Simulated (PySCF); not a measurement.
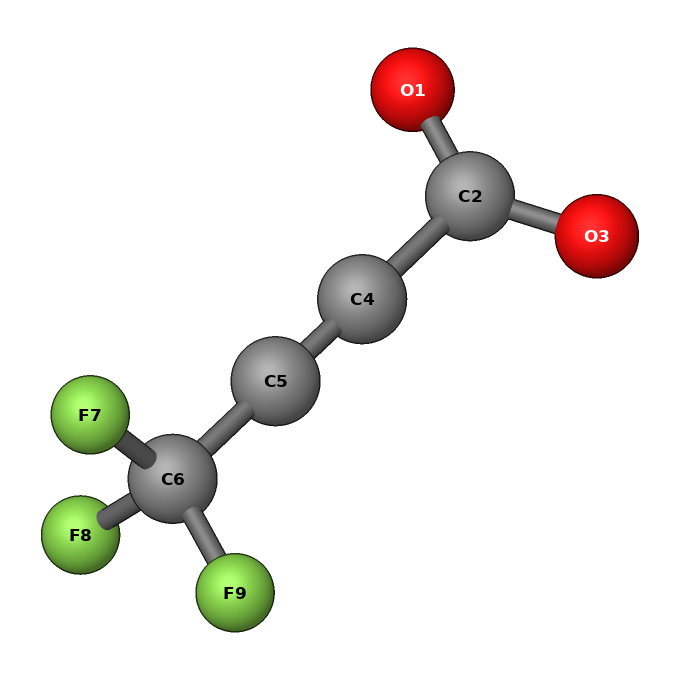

The questions are on isotropic NMR shieldings of the C atoms. State: charge −1, singlet. The geometry was computed by an optimisation with PBE0-D3(BJ)/def2-SVP. No frequency run is at hand to confirm it as a minimum. Level of theory: GIAO PBE0/pcSseg-1 NMR shielding, non-relativistic, gas phase (PySCF 2.14.0).

Give the isotropic NMR shieldings of the C atoms atom by atom.

```
atom  σ (ppm)
  C2     31.9
  C4     82.5
  C5    129.8
  C6     61.7
```

The PBE0/pcSseg-1 NMR shielding run behind this (9 atoms in its input) needed 14 s of wall time on one thread of Arm Neoverse V1, with a peak memory of 0.87 GiB. The host was shared with other jobs, which can slow a run.
